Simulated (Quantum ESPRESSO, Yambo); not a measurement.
A series of runs on SnI2 (1T monolayer).

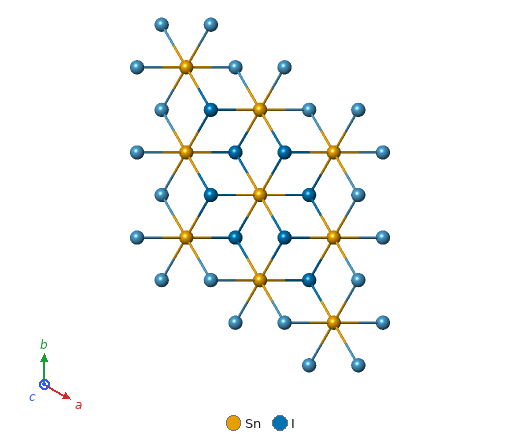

The structure (tin orange, iodine blue). 2×2×1 cells are drawn. Some periodic images of atoms are drawn too.

The cell holds 3 atoms: 1 Sn and 2 I. Cell: a = 4.579 Å, b = 4.579 Å, c = 16.000 Å, α = 90.0°, β = 90.0°, γ = 120.0°. Vacuum lies along c.

```xyz
3
Lattice="4.5786 0.0000 0.0000 -2.2893 3.9652 0.0000 0.0000 0.0000 16.0000" Properties=species:S:1:pos:R:3
Sn    0.0000    0.0000    8.0000
I     0.0000    2.6434    9.8463
I     2.2893    1.3217    6.1537
```

The structure was relaxed with PBE. The runs that relaxed it are not among those shown. Spin-orbit coupling is left out unless a run names it.

Bethe-Salpeter runs on one mesh (6×6×1) under biaxial strain per length, each on levels shifted by its own G0W0 run. Program: Yambo 5.3.0.

| run | strain (%) | binding (eV) | lowest exciton (eV) |
| --- | --- | --- | --- |
| -2 % | -2 | 0.936 | 2.855 |
| +0 % | 0 | 0.947 | 2.833 |
| +2 % | 2 | 0.962 | 2.822 |

Question: Fit the last column against the strain by a straight line and predict the withheld run, -1 % (strain = -1). How good is the prediction?

Least squares: the means are x = 0 and y = 2.837 eV; Σ(x − x̄)(y − ȳ) = -0.066 and Σ(x − x̄)² = 8, so the slope is -0.00825.

lowest exciton: 2.837 −0.00825 x eV, with an r.m.s. residual of 0.002 eV. It predicts 2.845 eV; the run gave 2.841 eV, a miss of −0.004 eV, 12 % of the range of the series. The form holds roughly.

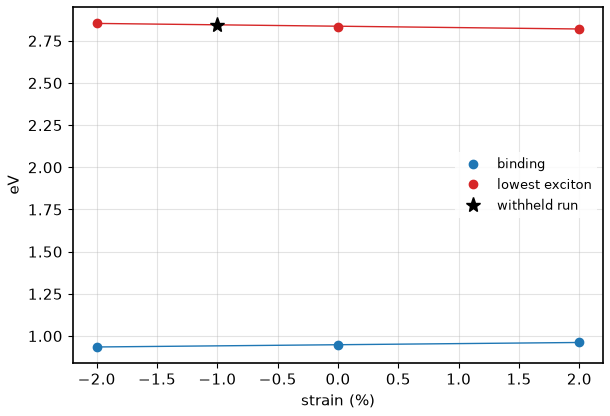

The fit and the withheld run.

At zero strain the line moves by −8 meV per % and the binding by +7, so the direct gap moves by their sum, −2. One mesh does not settle the size of the binding.

Limits: not at the basis limit; no spin-orbit coupling.

Wall times in the study that this comes from, which may hold more runs than are used here (PBE, SnI2, 3 atoms, cutoff 84 Ry), on shared hosts:

| program | run | k-mesh | bands | empty bands | hardware | runs | wall time |
| --- | --- | --- | --- | --- | --- | --- | --- |
| Quantum ESPRESSO's pw.x | SCF | 9×9×1 | – | – | 8 MPI ranks of Arm Neoverse V1 | 4 | 47 to 56 s each |
| Quantum ESPRESSO's pw.x | states at fixed density | 6×6×1 | 172 | – | 8 MPI ranks of Arm Neoverse V1 | 4 | 74 to 97 s each |

Each time is that of one step. Some steps read the files of earlier runs, which need not all be listed here.

[Paths, hosts, dates, memory and timing lines, banners, echoed tables and standing remarks are left out of the program output.]

[Logs are printed without paths, hosts, clocks, repeated set-up lines and the standing remarks that a program may print on its own settings, such as how far it seeks lower states.]

[Runs of the session that timed out or met a known fault of the program may be left out.]

[Hosts, paths, dates, database ids (printed as entryN), source tags and the programs' standing remarks are cut or masked in the printed files.]

[This study's Quantum ESPRESSO runs used version 7.5.]
